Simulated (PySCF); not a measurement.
# C6H8: runs on many settings

Aim: see how C6H8 (`C#C/C=C\CC`) answers to the choice of functional, basis, grid and SCF options.

Programs: PySCF 2.14.0, with density-fitted response routines of our own. Each step states its level of theory. These are calculated values for one molecule in the gas phase, unless marked as measured. Atoms count from 0, in the outputs and in this text.

## 1. Starting geometry

14 atoms, charge 0, multiplicity 1; geometry from: GFN2-xTB.

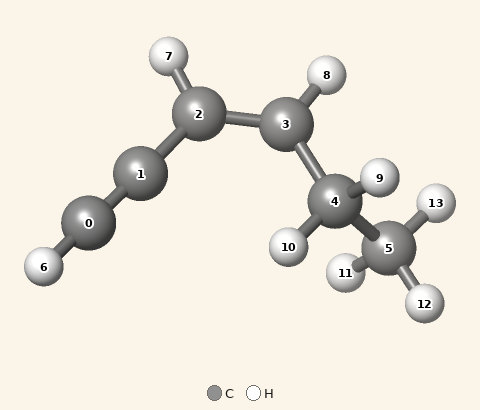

The starting geometry (carbon grey, hydrogen white), atoms numbered.

## 2. NMR shieldings: PBE0/pcJ-1

Job settings and geometry (Å):

```
{"job": {"kind": "nmr", "xc": "PBE0", "basis": "pcJ-1", "pop": false, "scf": {"guess": "sap"}}, "charge": 0, "multiplicity": 1}
C      2.923691    -0.762119    -0.214737
C      2.110027     0.104350    -0.040006
C      1.185286     1.146971     0.178672
C     -0.123945     1.047294    -0.044408
C     -0.816918    -0.178772    -0.540442
C     -1.896279    -0.632891     0.442485
H      3.629025    -1.523046    -0.369434
H      1.616957     2.069842     0.546680
H     -0.761525     1.899488     0.151851
H     -1.286232     0.043204    -1.504204
H     -0.088773    -0.977562    -0.691294
H     -1.452424    -0.870327     1.406761
H     -2.403633    -1.518642     0.067960
H     -2.635937     0.151737     0.587949
```

With the program's defaults for keys left out, this is: GIAO PBE0/pcJ-1 NMR shielding, non-relativistic, gas phase.

Started as:

```
$ OMP_NUM_THREADS=1 python probes_run.py task.json out
```

One launch serves the whole session: the jobs run in the order shown.

Log:

```text
final grid: 110224 points
cycle   1  E = -216.9148165462  dE =  1.339e+01  |g| = 6.056e+00  |ddm| = 5.391e+01
cycle   2  E = -185.4519566339  dE =  3.146e+01  |g| = 1.148e+01  |ddm| = 5.477e+01
cycle   3  E = -225.4406361162  dE = -3.999e+01  |g| = 4.104e+00  |ddm| = 9.289e+00
cycle   4  E = -230.5113134439  dE = -5.071e+00  |g| = 3.007e+00  |ddm| = 4.235e+00
cycle   5  E = -233.0477664998  dE = -2.536e+00  |g| = 3.827e-01  |ddm| = 2.941e+00
cycle   6  E = -233.0644740373  dE = -1.671e-02  |g| = 2.748e-01  |ddm| = 5.407e-01
cycle   7  E = -233.0821550952  dE = -1.768e-02  |g| = 6.337e-02  |ddm| = 2.219e-01
cycle   8  E = -233.0831496161  dE = -9.945e-04  |g| = 3.108e-02  |ddm| = 6.318e-02
cycle   9  E = -233.0833385592  dE = -1.889e-04  |g| = 1.375e-02  |ddm| = 2.699e-02
cycle  10  E = -233.0833926413  dE = -5.408e-05  |g| = 2.688e-03  |ddm| = 1.191e-02
cycle  11  E = -233.0833941366  dE = -1.495e-06  |g| = 9.932e-04  |ddm| = 2.720e-03
cycle  12  E = -233.0833943876  dE = -2.510e-07  |g| = 1.772e-04  |ddm| = 9.032e-04
cycle  13  E = -233.0833943950  dE = -7.371e-09  |g| = 3.433e-05  |ddm| = 1.876e-04
cycle  14  E = -233.0833943952  dE = -2.801e-10  |g| = 1.406e-05  |ddm| = 4.530e-05
converged SCF energy = -233.0833943952

GIAO shielding tensors (ppm)
atom      isotropic    diamagn.    paramagn.     s11        s22        s33       span
  0 C       94.895     263.795    -168.900     35.041     52.449    197.195    162.154
  1 C      102.047     249.177    -147.130      1.123      6.285    298.734    297.611
  2 C       72.129     255.465    -183.336    -29.472     91.391    154.469    183.941
  3 C       26.786     255.760    -228.975   -106.245     33.653    152.949    259.195
  4 C      157.383     245.058     -87.676    141.795    162.426    167.928     26.133
  5 C      171.424     247.860     -76.436    161.200    165.988    187.084     25.884
  6 H       28.871      32.681      -3.810     24.916     25.426     36.270     11.354
  7 H       26.058      29.306      -3.248     22.552     27.023     28.599      6.047
  8 H       25.395      31.677      -6.282     22.753     24.896     28.537      5.784
  9 H       29.730      30.515      -0.785     25.261     28.190     35.740     10.479
 10 H       28.740      30.744      -2.004     24.128     28.280     33.811      9.683
 11 H       30.908      29.550       1.358     26.614     29.637     36.473      9.858
 12 H       30.545      29.323       1.222     26.141     27.926     37.567     11.426
 13 H       30.758      29.691       1.068     26.713     28.732     36.830     10.117
```

It took 43 s on 1 thread of Intel Xeon at 2.60GHz, shared host; peak memory 0.97 GiB.

The references, computed at this level on geometries of the same kind, shield at (ppm): 1H TMS 31.82, 13C TMS 187.3. Their shielding less the atom's gives the shift. The references are single molecules in the gas phase. Atoms listed in one row are averaged.

| atoms | environment | σ (ppm) | δ (ppm) |
| --- | --- | --- | --- |
| C3 | alkene CH | 26.8 | 160.5 |
| C2 | alkene CH | 72.1 | 115.2 |
| C0 | terminal alkyne carbon | 94.9 | 92.4 |
| C1 | alkyne carbon | 102.0 | 85.3 |
| C4 | allylic sp3 CH2 | 157.4 | 29.9 |
| C5 | methyl carbon | 171.4 | 15.9 |
| H8 | hydrogen on an alkene CH | 25.40 | 6.42 |
| H7 | hydrogen on an alkene CH | 26.06 | 5.76 |
| H6 | hydrogen on a terminal alkyne carbon | 28.87 | 2.95 |
| H9, H10 | hydrogen on an allylic sp3 CH2 | 29.23 | 2.58 |
| H11, H12, H13 | hydrogen on a methyl carbon | 30.74 | 1.08 |

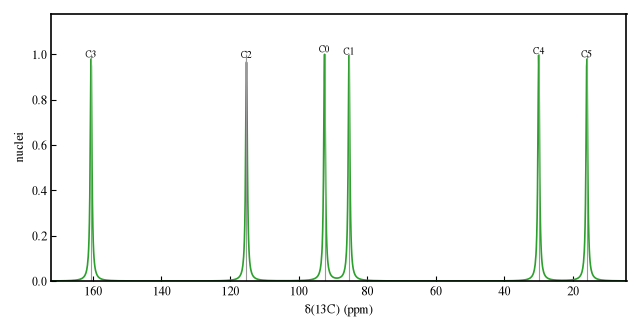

13C lines at the computed shifts, without couplings. Lines are broadened to a width of 0.58 ppm (Lorentzian).

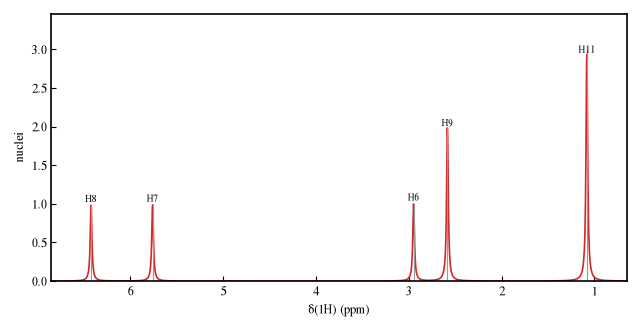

1H lines at the computed shifts, without couplings. Lines are broadened to a width of 0.02 ppm (Lorentzian).

The fields below are evaluated on a grid from the run's orbitals.

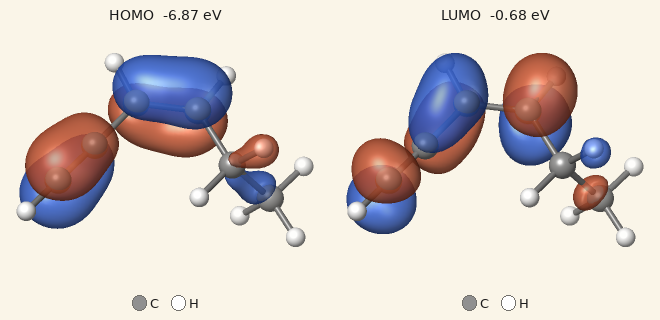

Frontier orbitals at PBE0/pcJ-1; each surface holds 70 % of the orbital's density, blue and red mark the sign.

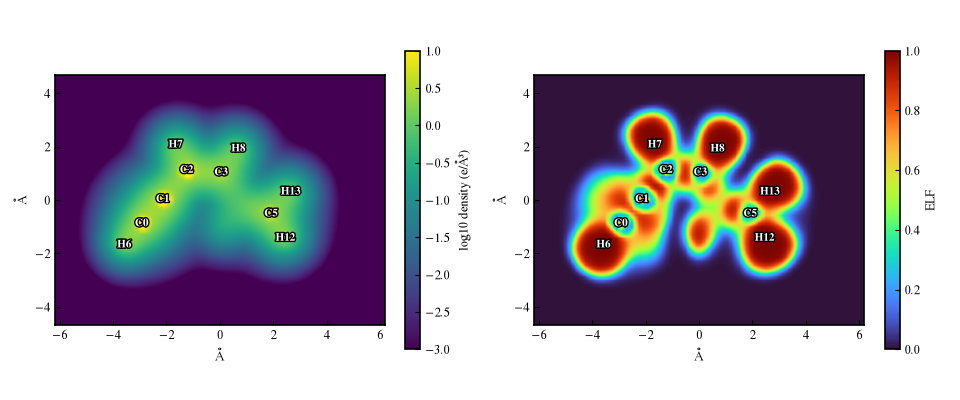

Density (left) and ELF (right) in a plane through or near 10 of the atoms.

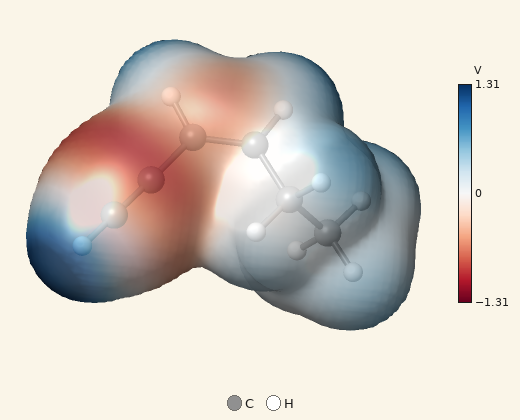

The potential that a unit positive charge feels on the 0.002 e/bohr³ surface, from -0.89 V near C0 to 1.31 V near H6.

## 3. Nuclear shieldings: WP04/def2-SVPD

The job, as its differences from that of step 2:

```diff
@@ -1,2 +1,2 @@
-{"job": {"kind": "nmr", "xc": "PBE0", "basis": "pcJ-1", "pop": false, "scf": {"guess": "sap"}}, "charge": 0, "multiplicity": 1}
+{"job": {"kind": "nmr", "xc": "WP04", "basis": "def2-SVPD", "pop": true}, "charge": 0, "multiplicity": 1}
 C      2.923691    -0.762119    -0.214737
```

With the program's defaults for keys left out, this is: GIAO WP04/def2-SVPD NMR shielding, non-relativistic, gas phase.

Log:

```text
coarse grid: 11480 points
cycle   1  E = -239.0263877417  dE =  5.225e-01  |g| = 5.910e-01  |ddm| = 1.699e+01
cycle   2  E = -239.0079249548  dE =  1.846e-02  |g| = 6.483e-01  |ddm| = 4.486e+00
cycle   3  E = -239.1245779585  dE = -1.167e-01  |g| = 1.141e-01  |ddm| = 1.534e+00
cycle   4  E = -239.1267124709  dE = -2.135e-03  |g| = 6.995e-02  |ddm| = 3.145e-01
cycle   5  E = -239.1279512562  dE = -1.239e-03  |g| = 1.710e-02  |ddm| = 1.274e-01
cycle   6  E = -239.1280202848  dE = -6.903e-05  |g| = 6.352e-03  |ddm| = 4.358e-02
cycle   7  E = -239.1280300707  dE = -9.786e-06  |g| = 2.333e-03  |ddm| = 1.709e-02
final grid: 110224 points
cycle   8  E = -239.1838870384  dE = -6.166e-05  |g| = 7.587e-03  |ddm| = 2.346e-01
cycle   9  E = -239.1838709647  dE =  1.607e-05  |g| = 1.090e-02  |ddm| = 3.574e-02
cycle  10  E = -239.1839014640  dE = -3.050e-05  |g| = 2.494e-03  |ddm| = 1.906e-02
cycle  11  E = -239.1839030961  dE = -1.632e-06  |g| = 3.439e-04  |ddm| = 4.740e-03
cycle  12  E = -239.1839031103  dE = -1.418e-08  |g| = 2.590e-04  |ddm| = 1.128e-03
cycle  13  E = -239.1839031259  dE = -1.567e-08  |g| = 9.927e-05  |ddm| = 5.019e-04
cycle  14  E = -239.1839031287  dE = -2.736e-09  |g| = 1.266e-05  |ddm| = 2.080e-04
cycle  15  E = -239.1839031287  dE = -3.814e-11  |g| = 2.883e-06  |ddm| = 4.528e-05
converged SCF energy = -239.1839031287

GIAO shielding tensors (ppm)
atom      isotropic    diamagn.    paramagn.     s11        s22        s33       span
  0 C      111.142     271.713    -160.572     57.807     72.712    202.906    145.099
  1 C      115.267     138.616     -23.349     22.649     30.770    292.383    269.734
  2 C       82.251     309.017    -226.765     -7.390     97.856    156.288    163.678
  3 C       41.333     258.023    -216.690    -77.201     46.269    154.932    232.133
  4 C      156.820     256.371     -99.551    144.073    160.706    165.682     21.609
  5 C      169.900     235.399     -65.499    160.999    166.066    182.634     21.635
  6 H       29.568      50.981     -21.413     25.856     26.413     36.434     10.578
  7 H       26.633      28.927      -2.294     23.455     27.508     28.937      5.482
  8 H       26.017      41.740     -15.723     23.108     25.621     29.322      6.215
  9 H       30.075      26.497       3.578     26.173     28.644     35.407      9.234
 10 H       29.163      31.279      -2.116     25.078     28.664     33.747      8.669
 11 H       31.227      30.078       1.149     27.494     29.963     36.223      8.729
 12 H       30.917      23.268       7.649     27.133     28.550     37.068      9.935
 13 H       31.118      24.634       6.484     27.523     29.285     36.546      9.022
```

It took 24 s on 1 thread of Intel Xeon at 2.60GHz, shared host; peak memory 0.87 GiB.

Key values: δ C3 143.5, C2 102.6, C0 73.7, C1 69.6, H8 6.14, H7 5.53 ppm.

## 4. NMR shieldings: CAM-B3LYP/pcSseg-1

The job, as its differences from that of step 3:

```diff
@@ -1,2 +1,2 @@
-{"job": {"kind": "nmr", "xc": "WP04", "basis": "def2-SVPD", "pop": true}, "charge": 0, "multiplicity": 1}
+{"job": {"kind": "nmr", "xc": "CAM-B3LYP", "basis": "pcSseg-1", "pop": false, "scf": {"guess": "random", "max_cycle": 79}}, "charge": 0, "multiplicity": 1}
 C      2.923691    -0.762119    -0.214737
```

Method: GIAO CAM-B3LYP/pcSseg-1 NMR shielding, non-relativistic, gas phase.

Log:

```text
start from random orthonormal orbitals
final grid: 110224 points
cycle   1  E = -198.9699713017  dE = -1.684e+02  |g| = 1.126e+01  |ddm| = 1.157e+03
cycle   2  E = -116.5731321245  dE =  8.240e+01  |g| = 1.450e+01  |ddm| = 6.662e+01
cycle   3  E = -213.6816811465  dE = -9.711e+01  |g| = 4.061e+00  |ddm| = 7.881e+01
cycle   4  E = -129.1824647421  dE =  8.450e+01  |g| = 1.563e+01  |ddm| = 5.234e+01
cycle   5  E = -139.5409783363  dE = -1.036e+01  |g| = 1.507e+01  |ddm| = 7.874e+00
cycle   6  E = -141.9261558763  dE = -2.385e+00  |g| = 1.483e+01  |ddm| = 1.876e+00
cycle   7  E = -145.3783790176  dE = -3.452e+00  |g| = 1.429e+01  |ddm| = 3.113e+00
cycle   8  E = -146.6970989345  dE = -1.319e+00  |g| = 1.414e+01  |ddm| = 2.680e+00
cycle   9  E = -147.1755726448  dE = -4.785e-01  |g| = 1.408e+01  |ddm| = 1.084e+00
cycle  10  E = -169.1580803523  dE = -2.198e+01  |g| = 1.215e+01  |ddm| = 2.128e+01
cycle  11  E = -175.4890106374  dE = -6.331e+00  |g| = 1.164e+01  |ddm| = 3.656e+00
cycle  12  E = -144.4595008538  dE =  3.103e+01  |g| = 1.359e+01  |ddm| = 2.549e+01
cycle  13  E = -203.8590952964  dE = -5.940e+01  |g| = 8.665e+00  |ddm| = 4.085e+01
cycle  14  E = -211.9272514190  dE = -8.068e+00  |g| = 5.902e+00  |ddm| = 4.763e+01
cycle  15  E = -220.4188750178  dE = -8.492e+00  |g| = 5.610e+00  |ddm| = 2.613e+01
cycle  16  E = -225.8412095895  dE = -5.422e+00  |g| = 3.319e+00  |ddm| = 1.826e+01
cycle  17  E = -232.3158832261  dE = -6.475e+00  |g| = 1.485e+00  |ddm| = 5.319e+00
cycle  18  E = -233.1360372971  dE = -8.202e-01  |g| = 4.473e-01  |ddm| = 2.744e+00
cycle  19  E = -233.1738674905  dE = -3.783e-02  |g| = 3.199e-01  |ddm| = 6.746e-01
cycle  20  E = -233.1945393191  dE = -2.067e-02  |g| = 1.396e-01  |ddm| = 2.639e-01
cycle  21  E = -233.1991555532  dE = -4.616e-03  |g| = 6.140e-02  |ddm| = 1.171e-01
cycle  22  E = -233.2001556771  dE = -1.000e-03  |g| = 2.027e-02  |ddm| = 7.020e-02
cycle  23  E = -233.2002656808  dE = -1.100e-04  |g| = 6.474e-03  |ddm| = 2.918e-02
cycle  24  E = -233.2002752456  dE = -9.565e-06  |g| = 1.891e-03  |ddm| = 6.286e-03
cycle  25  E = -233.2002762868  dE = -1.041e-06  |g| = 5.372e-04  |ddm| = 2.763e-03
cycle  26  E = -233.2002763823  dE = -9.548e-08  |g| = 7.746e-05  |ddm| = 8.711e-04
cycle  27  E = -233.2002763857  dE = -3.382e-09  |g| = 2.252e-05  |ddm| = 1.847e-04
cycle  28  E = -233.2002763861  dE = -3.830e-10  |g| = 7.285e-06  |ddm| = 5.244e-05
converged SCF energy = -233.2002763861

GIAO shielding tensors (ppm)
atom      isotropic    diamagn.    paramagn.     s11        s22        s33       span
  0 C       92.575     259.156    -166.581     30.381     47.221    200.123    169.742
  1 C      100.696     257.119    -156.423     -3.282      0.871    304.499    307.782
  2 C       68.842     255.633    -186.791    -38.545     91.102    153.969    192.514
  3 C       23.364     257.489    -234.125   -113.652     32.632    151.113    264.765
  4 C      156.075     245.809     -89.734    141.473    160.624    166.129     24.656
  5 C      169.206     245.915     -76.709    158.852    164.222    184.546     25.694
  6 H       28.990      34.069      -5.079     25.065     25.542     36.362     11.297
  7 H       26.201      28.360      -2.159     22.718     27.022     28.864      6.146
  8 H       25.527      32.040      -6.513     22.745     25.018     28.820      6.075
  9 H       29.736      29.976      -0.240     25.424     28.164     35.620     10.196
 10 H       28.748      32.126      -3.378     24.190     28.304     33.750      9.561
 11 H       30.849      30.320       0.528     26.682     29.585     36.278      9.596
 12 H       30.498      28.856       1.642     26.251     27.843     37.402     11.151
 13 H       30.710      29.439       1.271     26.770     28.727     36.632      9.862
```

It took 33 s on 1 thread of Intel Xeon at 2.60GHz, shared host; peak memory 0.89 GiB.

Despite a poor start guess, the SCF converged in 28 cycles.

Key values: δ C3 161.7, C2 116.3, C0 92.5, C1 84.4, H8 6.25, H7 5.58 ppm.

[end of part 1 of 2]
